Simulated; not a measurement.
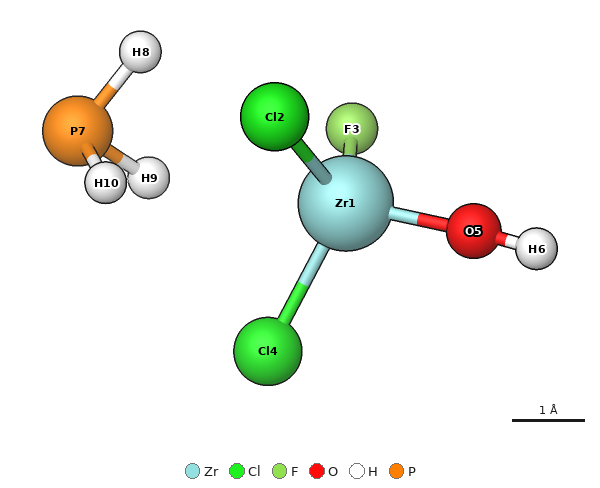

Figure 1. The starting structure (ball-and-stick view, seen at a tilt; atoms are numbered from 1 in the order of the input). Sticks mark near contacts. Bond lengths as drawn: Cl–Zr 2.36 Å, F–Zr 1.91 Å, H–O 0.97 Å, H–P 1.44 Å and O–Zr 1.90 Å.

**Run report: ZrPH$_{4}$Cl$_{2}$OF, molecular dynamics (part 1 of 5)**

- system: ZrPH$_{4}$Cl$_{2}$OF
- method: RKS PBE-D4/def2-SVP

It belongs to a series of runs on one base structure; here: dynamics from the highest image of the converged band. Figures and captions count atoms from 1; the log counts them from 0 in places.

The input
```yaml
crystal:
  periodic: [false, false, false]
  atoms:
    - { symbol: Zr, position_ang: [-0.169789, -0.173876, 0.217674] }
    - { symbol: Cl, position_ang: [-0.061555, -0.332434, 2.574621] }
    - { symbol: F, position_ang: [1.56873, -0.004728, -0.552473] }
    - { symbol: Cl, position_ang: [-1.59904, 1.57507, -0.482314] }
    - { symbol: O, position_ang: [-0.907226, -1.797449, -0.425321] }
    - { symbol: H, position_ang: [-1.362027, -2.604621, -0.704881] }
    - { symbol: P, position_ang: [1.739791, 3.29503, 1.387888] }
    - { symbol: H, position_ang: [2.426025, 2.068032, 1.697977] }
    - { symbol: H, position_ang: [1.568759, 2.931141, 0.005942] }
    - { symbol: H, position_ang: [0.459732, 2.755635, 1.765188] }
basis:
  gaussian: { orbitals: def2-SVP }
hamiltonian:
  xc: pbe
  dispersion: d4
md:
  timestep: 0.5
  n_steps: 200
  ensemble: nve
  temperature: 300.0
  initial_velocities: maxwell_boltzmann
  seed: 11984
```

Hardware: 4 threads of Intel Xeon (Granite Rapids), 32 GiB of memory available, shared host.

Launch command:
```bash
dft run input.yaml --threads 4 --pin off --max-ram 5120MiB --backend cpu --events-out ev --progress --plain --runs-dir out
```

What the program printed
```
Engine: dft, x86_64-unknown-linux-gnu
Functional definition: PBE
  parameter kappa = 0.804
  parameter beta = 0.06672455060314922
  exchange = pbe_x(kappa = kappa, mu = beta*pi^2/3)
  correlation = pbe_c(beta = beta)
1398 factors; their error is unknown
mean field evaluation 1: about -40409.8704 eV, gradient 6.9e1 eV
mean field evaluation 2: about -40273.7940 eV, gradient 2.5e2 eV
mean field evaluation 4: about -40417.3692 eV, gradient 1.9e1 eV
mean field evaluation 8: about -40418.4100 eV, gradient 2.5e-1 eV
mean field evaluation 16: about -40418.3627 eV, gradient 1.6e-4 eV
mean field -40418.36272364 eV, -1485.3474335434 hartree, gradient 5.9e-5 eV, S^2 0.000000; 0 other end points of the search recorded, 0 dependent functions left out
the calculation of the forces begins
reference -40418.36280695 eV, -1485.3474366053 hartree; 41, 41 occupied and 92, 92 virtual orbitals, 1398 factors
md step     0: t =     0.00 fs  T =   300.0 K  F+E_penalty+E_count = -40418.65235398 eV  E_kin = 0.310224 eV  conserved = -40418.34212998 eV  (29 SCF iters)
these checks for a lower state are left out or cut short: starts, cluster_reference, orbital_swaps, neighbouring_geometries, increment
1398 factors; their error is unknown
mean field -40418.35733836 eV, -1485.3472356382 hartree, gradient 1.1e-5 eV, S^2 0.000000; 0 other end points of the search recorded, 0 dependent functions left out
the calculation of the forces begins
reference -40418.35742167 eV, -1485.3472386997 hartree; 41, 41 occupied and 92, 92 virtual orbitals, 1398 factors
md step     1: t =     0.50 fs  T =   295.1 K  F+E_penalty+E_count = -40418.64714720 eV  E_kin = 0.305156 eV  conserved = -40418.34199120 eV  (31 SCF iters, 3 dispersion substeps)
[... from here on the SCF iterations and repeated set-up lines of each step are left out, up to the last step ...]
md step     2: t =     1.00 fs  T =   281.9 K  F+E_penalty+E_count = -40418.63329542 eV  E_kin = 0.291517 eV  conserved = -40418.34177820 eV  (31 SCF iters, 3 dispersion substeps)
md step     3: t =     1.50 fs  T =   263.4 K  F+E_penalty+E_count = -40418.61389479 eV  E_kin = 0.272348 eV  conserved = -40418.34154675 eV  (31 SCF iters, 3 dispersion substeps)
md step     4: t =     2.00 fs  T =   242.8 K  F+E_penalty+E_count = -40418.59242708 eV  E_kin = 0.251085 eV  conserved = -40418.34134168 eV  (31 SCF iters, 3 dispersion substeps)
md step     5: t =     2.50 fs  T =   223.3 K  F+E_penalty+E_count = -40418.57205250 eV  E_kin = 0.230865 eV  conserved = -40418.34118744 eV  (31 SCF iters, 3 dispersion substeps)
md step     6: t =     3.00 fs  T =   207.0 K  F+E_penalty+E_count = -40418.55519477 eV  E_kin = 0.214104 eV  conserved = -40418.34109069 eV  (31 SCF iters, 3 dispersion substeps)
md step     7: t =     3.50 fs  T =   195.7 K  F+E_penalty+E_count = -40418.54341729 eV  E_kin = 0.202373 eV  conserved = -40418.34104457 eV  (32 SCF iters, 3 dispersion substeps)
md step     8: t =     4.00 fs  T =   190.0 K  F+E_penalty+E_count = -40418.53749872 eV  E_kin = 0.196459 eV  conserved = -40418.34103969 eV  (32 SCF iters, 3 dispersion substeps)
md step     9: t =     4.50 fs  T =   190.0 K  F+E_penalty+E_count = -40418.53756019 eV  E_kin = 0.196490 eV  conserved = -40418.34107057 eV  (32 SCF iters, 3 dispersion substeps)
md step    10: t =     5.00 fs  T =   195.3 K  F+E_penalty+E_count = -40418.54314233 eV  E_kin = 0.202005 eV  conserved = -40418.34113769 eV  (32 SCF iters, 3 dispersion substeps)
md step    11: t =     5.50 fs  T =   205.0 K  F+E_penalty+E_count = -40418.55320314 eV  E_kin = 0.211960 eV  conserved = -40418.34124343 eV  (32 SCF iters, 3 dispersion substeps)
md step    12: t =     6.00 fs  T =   217.3 K  F+E_penalty+E_count = -40418.56608466 eV  E_kin = 0.224696 eV  conserved = -40418.34138881 eV  (31 SCF iters, 3 dispersion substeps)
md step    13: t =     6.50 fs  T =   230.1 K  F+E_penalty+E_count = -40418.57952167 eV  E_kin = 0.237956 eV  conserved = -40418.34156545 eV  (32 SCF iters, 3 dispersion substeps)
md step    14: t =     7.00 fs  T =   240.8 K  F+E_penalty+E_count = -40418.59078731 eV  E_kin = 0.249034 eV  conserved = -40418.34175349 eV  (31 SCF iters, 3 dispersion substeps)
md step    15: t =     7.50 fs  T =   246.7 K  F+E_penalty+E_count = -40418.59703283 eV  E_kin = 0.255114 eV  conserved = -40418.34191865 eV  (32 SCF iters, 3 dispersion substeps)
md step    16: t =     8.00 fs  T =   245.5 K  F+E_penalty+E_count = -40418.59584413 eV  E_kin = 0.253829 eV  conserved = -40418.34201522 eV  (31 SCF iters, 3 dispersion substeps)
md step    17: t =     8.50 fs  T =   235.9 K  F+E_penalty+E_count = -40418.58595179 eV  E_kin = 0.243955 eV  conserved = -40418.34199726 eV  (31 SCF iters, 3 dispersion substeps)
md step    18: t =     9.00 fs  T =   218.6 K  F+E_penalty+E_count = -40418.56791611 eV  E_kin = 0.226078 eV  conserved = -40418.34183787 eV  (30 SCF iters, 3 dispersion substeps)
md step    19: t =     9.50 fs  T =   196.3 K  F+E_penalty+E_count = -40418.54449565 eV  E_kin = 0.202946 eV  conserved = -40418.34154994 eV  (31 SCF iters, 3 dispersion substeps)
md step    20: t =    10.00 fs  T =   173.3 K  F+E_penalty+E_count = -40418.52038481 eV  E_kin = 0.179185 eV  conserved = -40418.34119962 eV  (32 SCF iters, 3 dispersion substeps)
md step    21: t =    10.50 fs  T =   155.0 K  F+E_penalty+E_count = -40418.50115163 eV  E_kin = 0.160257 eV  conserved = -40418.34089487 eV  (32 SCF iters, 3 dispersion substeps)
md step    22: t =    11.00 fs  T =   145.9 K  F+E_penalty+E_count = -40418.49157317 eV  E_kin = 0.150828 eV  conserved = -40418.34074556 eV  (32 SCF iters, 3 dispersion substeps)
md step    23: t =    11.50 fs  T =   148.1 K  F+E_penalty+E_count = -40418.49397823 eV  E_kin = 0.153168 eV  conserved = -40418.34081037 eV  (32 SCF iters, 3 dispersion substeps)
md step    24: t =    12.00 fs  T =   160.8 K  F+E_penalty+E_count = -40418.50737118 eV  E_kin = 0.166305 eV  conserved = -40418.34106572 eV  (32 SCF iters, 3 dispersion substeps)
md step    25: t =    12.50 fs  T =   180.2 K  F+E_penalty+E_count = -40418.52779082 eV  E_kin = 0.186373 eV  conserved = -40418.34141806 eV  (31 SCF iters, 3 dispersion substeps)
md step    26: t =    13.00 fs  T =   201.1 K  F+E_penalty+E_count = -40418.54972042 eV  E_kin = 0.207969 eV  conserved = -40418.34175103 eV  (32 SCF iters, 3 dispersion substeps)
md step    27: t =    13.50 fs  T =   218.4 K  F+E_penalty+E_count = -40418.56785107 eV  E_kin = 0.225874 eV  conserved = -40418.34197680 eV  (32 SCF iters, 3 dispersion substeps)
md step    28: t =    14.00 fs  T =   228.6 K  F+E_penalty+E_count = -40418.57844705 eV  E_kin = 0.236386 eV  conserved = -40418.34206088 eV  (32 SCF iters, 3 dispersion substeps)
md step    29: t =    14.50 fs  T =   230.1 K  F+E_penalty+E_count = -40418.57992669 eV  E_kin = 0.237910 eV  conserved = -40418.34201644 eV  (31 SCF iters, 3 dispersion substeps)
md step    30: t =    15.00 fs  T =   223.2 K  F+E_penalty+E_count = -40418.57271503 eV  E_kin = 0.230832 eV  conserved = -40418.34188300 eV  (32 SCF iters, 3 dispersion substeps)
md step    31: t =    15.50 fs  T =   209.8 K  F+E_penalty+E_count = -40418.55867409 eV  E_kin = 0.216969 eV  conserved = -40418.34170464 eV  (32 SCF iters, 3 dispersion substeps)
md step    32: t =    16.00 fs  T =   192.4 K  F+E_penalty+E_count = -40418.54043771 eV  E_kin = 0.198920 eV  conserved = -40418.34151735 eV  (32 SCF iters, 3 dispersion substeps)
md step    33: t =    16.50 fs  T =   173.6 K  F+E_penalty+E_count = -40418.52085666 eV  E_kin = 0.179514 eV  conserved = -40418.34134259 eV  (32 SCF iters, 3 dispersion substeps)
md step    34: t =    17.00 fs  T =   156.1 K  F+E_penalty+E_count = -40418.50263310 eV  E_kin = 0.161440 eV  conserved = -40418.34119327 eV  (32 SCF iters, 3 dispersion substeps)
md step    35: t =    17.50 fs  T =   142.2 K  F+E_penalty+E_count = -40418.48809974 eV  E_kin = 0.147022 eV  conserved = -40418.34107816 eV  (32 SCF iters, 3 dispersion substeps)
md step    36: t =    18.00 fs  T =   133.5 K  F+E_penalty+E_count = -40418.47906738 eV  E_kin = 0.138062 eV  conserved = -40418.34100574 eV  (32 SCF iters, 3 dispersion substeps)
md step    37: t =    18.50 fs  T =   131.2 K  F+E_penalty+E_count = -40418.47667213 eV  E_kin = 0.135686 eV  conserved = -40418.34098644 eV  (31 SCF iters, 3 dispersion substeps)
md step    38: t =    19.00 fs  T =   135.6 K  F+E_penalty+E_count = -40418.48120474 eV  E_kin = 0.140176 eV  conserved = -40418.34102876 eV  (32 SCF iters, 3 dispersion substeps)
md step    39: t =    19.50 fs  T =   145.9 K  F+E_penalty+E_count = -40418.49197842 eV  E_kin = 0.150845 eV  conserved = -40418.34113378 eV  (32 SCF iters, 3 dispersion substeps)
md step    40: t =    20.00 fs  T =   160.6 K  F+E_penalty+E_count = -40418.50732059 eV  E_kin = 0.166029 eV  conserved = -40418.34129190 eV  (33 SCF iters, 3 dispersion substeps)
md step    41: t =    20.50 fs  T =   177.2 K  F+E_penalty+E_count = -40418.52474185 eV  E_kin = 0.183260 eV  conserved = -40418.34148223 eV  (32 SCF iters, 3 dispersion substeps)
md step    42: t =    21.00 fs  T =   193.0 K  F+E_penalty+E_count = -40418.54127117 eV  E_kin = 0.199592 eV  conserved = -40418.34167903 eV  (33 SCF iters, 3 dispersion substeps)
md step    43: t =    21.50 fs  T =   205.0 K  F+E_penalty+E_count = -40418.55388200 eV  E_kin = 0.212027 eV  conserved = -40418.34185499 eV  (31 SCF iters, 3 dispersion substeps)
md step    44: t =    22.00 fs  T =   210.8 K  F+E_penalty+E_count = -40418.55994639 eV  E_kin = 0.217965 eV  conserved = -40418.34198153 eV  (31 SCF iters, 3 dispersion substeps)
md step    45: t =    22.50 fs  T =   208.6 K  F+E_penalty+E_count = -40418.55769494 eV  E_kin = 0.215666 eV  conserved = -40418.34202894 eV  (31 SCF iters, 3 dispersion substeps)
md step    46: t =    23.00 fs  T =   198.0 K  F+E_penalty+E_count = -40418.54667394 eV  E_kin = 0.204704 eV  conserved = -40418.34196960 eV  (31 SCF iters, 3 dispersion substeps)
md step    47: t =    23.50 fs  T =   180.2 K  F+E_penalty+E_count = -40418.52813895 eV  E_kin = 0.186349 eV  conserved = -40418.34178949 eV  (31 SCF iters, 3 dispersion substeps)
md step    48: t =    24.00 fs  T =   158.3 K  F+E_penalty+E_count = -40418.50521135 eV  E_kin = 0.163706 eV  conserved = -40418.34150574 eV  (30 SCF iters, 3 dispersion substeps)
md step    49: t =    24.50 fs  T =   136.7 K  F+E_penalty+E_count = -40418.48254544 eV  E_kin = 0.141366 eV  conserved = -40418.34117980 eV  (33 SCF iters, 3 dispersion substeps)
md step    50: t =    25.00 fs  T =   120.3 K  F+E_penalty+E_count = -40418.46533836 eV  E_kin = 0.124429 eV  conserved = -40418.34090943 eV  (33 SCF iters, 3 dispersion substeps)
md step    51: t =    25.50 fs  T =   113.2 K  F+E_penalty+E_count = -40418.45783097 eV  E_kin = 0.117039 eV  conserved = -40418.34079158 eV  (33 SCF iters, 3 dispersion substeps)
md step    52: t =    26.00 fs  T =   117.0 K  F+E_penalty+E_count = -40418.46185231 eV  E_kin = 0.120978 eV  conserved = -40418.34087398 eV  (33 SCF iters, 3 dispersion substeps)
md step    53: t =    26.50 fs  T =   130.5 K  F+E_penalty+E_count = -40418.47611380 eV  E_kin = 0.134986 eV  conserved = -40418.34112799 eV  (33 SCF iters, 3 dispersion substeps)
md step    54: t =    27.00 fs  T =   150.1 K  F+E_penalty+E_count = -40418.49664152 eV  E_kin = 0.155179 eV  conserved = -40418.34146300 eV  (33 SCF iters, 3 dispersion substeps)
md step    55: t =    27.50 fs  T =   170.5 K  F+E_penalty+E_count = -40418.51812734 eV  E_kin = 0.176353 eV  conserved = -40418.34177434 eV  (31 SCF iters, 3 dispersion substeps)
md step    56: t =    28.00 fs  T =   187.2 K  F+E_penalty+E_count = -40418.53552573 eV  E_kin = 0.193541 eV  conserved = -40418.34198509 eV  (31 SCF iters, 3 dispersion substeps)
md step    57: t =    28.50 fs  T =   196.5 K  F+E_penalty+E_count = -40418.54526267 eV  E_kin = 0.203198 eV  conserved = -40418.34206445 eV  (31 SCF iters, 3 dispersion substeps)
md step    58: t =    29.00 fs  T =   197.0 K  F+E_penalty+E_count = -40418.54577612 eV  E_kin = 0.203757 eV  conserved = -40418.34201890 eV  (31 SCF iters, 3 dispersion substeps)
md step    59: t =    29.50 fs  T =   189.2 K  F+E_penalty+E_count = -40418.53747415 eV  E_kin = 0.195597 eV  conserved = -40418.34187714 eV  (31 SCF iters, 3 dispersion substeps)
md step    60: t =    30.00 fs  T =   174.7 K  F+E_penalty+E_count = -40418.52232987 eV  E_kin = 0.180653 eV  conserved = -40418.34167693 eV  (31 SCF iters, 3 dispersion substeps)
md step    61: t =    30.50 fs  T =   156.5 K  F+E_penalty+E_count = -40418.50330871 eV  E_kin = 0.161851 eV  conserved = -40418.34145775 eV  (32 SCF iters, 3 dispersion substeps)
md step    62: t =    31.00 fs  T =   137.8 K  F+E_penalty+E_count = -40418.48375091 eV  E_kin = 0.142496 eV  conserved = -40418.34125505 eV  (32 SCF iters, 3 dispersion substeps)
md step    63: t =    31.50 fs  T =   121.6 K  F+E_penalty+E_count = -40418.46679555 eV  E_kin = 0.125698 eV  conserved = -40418.34109735 eV  (32 SCF iters, 3 dispersion substeps)
md step    64: t =    32.00 fs  T =   110.2 K  F+E_penalty+E_count = -40418.45491123 eV  E_kin = 0.113908 eV  conserved = -40418.34100344 eV  (31 SCF iters, 3 dispersion substeps)
md step    65: t =    32.50 fs  T =   105.0 K  F+E_penalty+E_count = -40418.44958650 eV  E_kin = 0.108607 eV  conserved = -40418.34097941 eV  (31 SCF iters, 3 dispersion substeps)
md step    66: t =    33.00 fs  T =   106.6 K  F+E_penalty+E_count = -40418.45121177 eV  E_kin = 0.110191 eV  conserved = -40418.34102081 eV  (32 SCF iters, 3 dispersion substeps)
md step    67: t =    33.50 fs  T =   114.1 K  F+E_penalty+E_count = -40418.45914021 eV  E_kin = 0.118026 eV  conserved = -40418.34111458 eV  (32 SCF iters, 3 dispersion substeps)
md step    68: t =    34.00 fs  T =   126.3 K  F+E_penalty+E_count = -40418.47189055 eV  E_kin = 0.130647 eV  conserved = -40418.34124338 eV  (31 SCF iters, 3 dispersion substeps)
md step    69: t =    34.50 fs  T =   141.2 K  F+E_penalty+E_count = -40418.48742635 eV  E_kin = 0.146036 eV  conserved = -40418.34139045 eV  (32 SCF iters, 3 dispersion substeps)
md step    70: t =    35.00 fs  T =   156.6 K  F+E_penalty+E_count = -40418.50343854 eV  E_kin = 0.161897 eV  conserved = -40418.34154118 eV  (32 SCF iters, 3 dispersion substeps)
md step    71: t =    35.50 fs  T =   170.1 K  F+E_penalty+E_count = -40418.51758289 eV  E_kin = 0.175897 eV  conserved = -40418.34168595 eV  (32 SCF iters, 3 dispersion substeps)
md step    72: t =    36.00 fs  T =   179.7 K  F+E_penalty+E_count = -40418.52765661 eV  E_kin = 0.185841 eV  conserved = -40418.34181558 eV  (31 SCF iters, 3 dispersion substeps)
md step    73: t =    36.50 fs  T =   183.6 K  F+E_penalty+E_count = -40418.53177128 eV  E_kin = 0.189858 eV  conserved = -40418.34191312 eV  (31 SCF iters, 3 dispersion substeps)
md step    74: t =    37.00 fs  T =   180.5 K  F+E_penalty+E_count = -40418.52862279 eV  E_kin = 0.186672 eV  conserved = -40418.34195114 eV  (31 SCF iters, 3 dispersion substeps)
md step    75: t =    37.50 fs  T =   170.2 K  F+E_penalty+E_count = -40418.51791155 eV  E_kin = 0.176017 eV  conserved = -40418.34189500 eV  (30 SCF iters, 3 dispersion substeps)
md step    76: t =    38.00 fs  T =   153.9 K  F+E_penalty+E_count = -40418.50083576 eV  E_kin = 0.159114 eV  conserved = -40418.34172153 eV  (31 SCF iters, 3 dispersion substeps)
md step    77: t =    38.50 fs  T =   134.4 K  F+E_penalty+E_count = -40418.48038493 eV  E_kin = 0.138940 eV  conserved = -40418.34144468 eV  (31 SCF iters, 3 dispersion substeps)
md step    78: t =    39.00 fs  T =   116.0 K  F+E_penalty+E_count = -40418.46107141 eV  E_kin = 0.119942 eV  conserved = -40418.34112892 eV  (31 SCF iters, 3 dispersion substeps)
md step    79: t =    39.50 fs  T =   103.5 K  F+E_penalty+E_count = -40418.44790522 eV  E_kin = 0.107028 eV  conserved = -40418.34087719 eV  (32 SCF iters, 3 dispersion substeps)
md step    80: t =    40.00 fs  T =   100.6 K  F+E_penalty+E_count = -40418.44482273 eV  E_kin = 0.104035 eV  conserved = -40418.34078739 eV  (31 SCF iters, 3 dispersion substeps)
md step    81: t =    40.50 fs  T =   108.6 K  F+E_penalty+E_count = -40418.45321529 eV  E_kin = 0.112314 eV  conserved = -40418.34090174 eV  (31 SCF iters, 3 dispersion substeps)
md step    82: t =    41.00 fs  T =   125.8 K  F+E_penalty+E_count = -40418.47129622 eV  E_kin = 0.130113 eV  conserved = -40418.34118339 eV  (32 SCF iters, 3 dispersion substeps)
md step    83: t =    41.50 fs  T =   148.1 K  F+E_penalty+E_count = -40418.49465034 eV  E_kin = 0.153114 eV  conserved = -40418.34153592 eV  (32 SCF iters, 3 dispersion substeps)
md step    84: t =    42.00 fs  T =   170.0 K  F+E_penalty+E_count = -40418.51768626 eV  E_kin = 0.175836 eV  conserved = -40418.34185005 eV  (32 SCF iters, 3 dispersion substeps)
md step    85: t =    42.50 fs  T =   186.9 K  F+E_penalty+E_count = -40418.53530898 eV  E_kin = 0.193262 eV  conserved = -40418.34204739 eV  (31 SCF iters, 3 dispersion substeps)
md step    86: t =    43.00 fs  T =   195.4 K  F+E_penalty+E_count = -40418.54417005 eV  E_kin = 0.202074 eV  conserved = -40418.34209648 eV  (32 SCF iters, 3 dispersion substeps)
md step    87: t =    43.50 fs  T =   194.6 K  F+E_penalty+E_count = -40418.54320731 eV  E_kin = 0.201198 eV  conserved = -40418.34200932 eV  (32 SCF iters, 3 dispersion substeps)
md step    88: t =    44.00 fs  T =   185.4 K  F+E_penalty+E_count = -40418.53351266 eV  E_kin = 0.191687 eV  conserved = -40418.34182593 eV  (32 SCF iters, 3 dispersion substeps)
md step    89: t =    44.50 fs  T =   170.3 K  F+E_penalty+E_count = -40418.51774323 eV  E_kin = 0.176145 eV  conserved = -40418.34159854 eV  (31 SCF iters, 3 dispersion substeps)
md step    90: t =    45.00 fs  T =   152.7 K  F+E_penalty+E_count = -40418.49931742 eV  E_kin = 0.157939 eV  conserved = -40418.34137844 eV  (32 SCF iters, 3 dispersion substeps)
md step    91: t =    45.50 fs  T =   135.8 K  F+E_penalty+E_count = -40418.48161175 eV  E_kin = 0.140408 eV  conserved = -40418.34120412 eV  (31 SCF iters, 3 dispersion substeps)
md step    92: t =    46.00 fs  T =   122.1 K  F+E_penalty+E_count = -40418.46733962 eV  E_kin = 0.126245 eV  conserved = -40418.34109500 eV  (32 SCF iters, 3 dispersion substeps)
md step    93: t =    46.50 fs  T =   113.3 K  F+E_penalty+E_count = -40418.45822436 eV  E_kin = 0.117173 eV  conserved = -40418.34105148 eV  (32 SCF iters, 3 dispersion substeps)
md step    94: t =    47.00 fs  T =   110.2 K  F+E_penalty+E_count = -40418.45497667 eV  E_kin = 0.113917 eV  conserved = -40418.34105995 eV  (32 SCF iters, 3 dispersion substeps)
md step    95: t =    47.50 fs  T =   112.5 K  F+E_penalty+E_count = -40418.45748502 eV  E_kin = 0.116381 eV  conserved = -40418.34110382 eV  (32 SCF iters, 3 dispersion substeps)
md step    96: t =    48.00 fs  T =   119.8 K  F+E_penalty+E_count = -40418.46506326 eV  E_kin = 0.123892 eV  conserved = -40418.34117169 eV  (32 SCF iters, 3 dispersion substeps)
md step    97: t =    48.50 fs  T =   130.9 K  F+E_penalty+E_count = -40418.47662901 eV  E_kin = 0.135368 eV  conserved = -40418.34126055 eV  (31 SCF iters, 3 dispersion substeps)
md step    98: t =    49.00 fs  T =   144.5 K  F+E_penalty+E_count = -40418.49076282 eV  E_kin = 0.149390 eV  conserved = -40418.34137331 eV  (31 SCF iters, 3 dispersion substeps)
md step    99: t =    49.50 fs  T =   158.8 K  F+E_penalty+E_count = -40418.50568365 eV  E_kin = 0.164172 eV  conserved = -40418.34151173 eV  (32 SCF iters, 3 dispersion substeps)
md step   100: t =    50.00 fs  T =   171.7 K  F+E_penalty+E_count = -40418.51923674 eV  E_kin = 0.177566 eV  conserved = -40418.34167048 eV  (32 SCF iters, 3 dispersion substeps)
md step   101: t =    50.50 fs  T =   181.0 K  F+E_penalty+E_count = -40418.52899968 eV  E_kin = 0.187168 eV  conserved = -40418.34183152 eV  (31 SCF iters, 3 dispersion substeps)
```

Timing: the PBE-D4/def2-SVP dynamics run behind this (10 atoms in its input) took 3.3 min on 4 threads of Intel Xeon 6975P-C (Granite Rapids). The machine was shared with other jobs. The program was a development build.
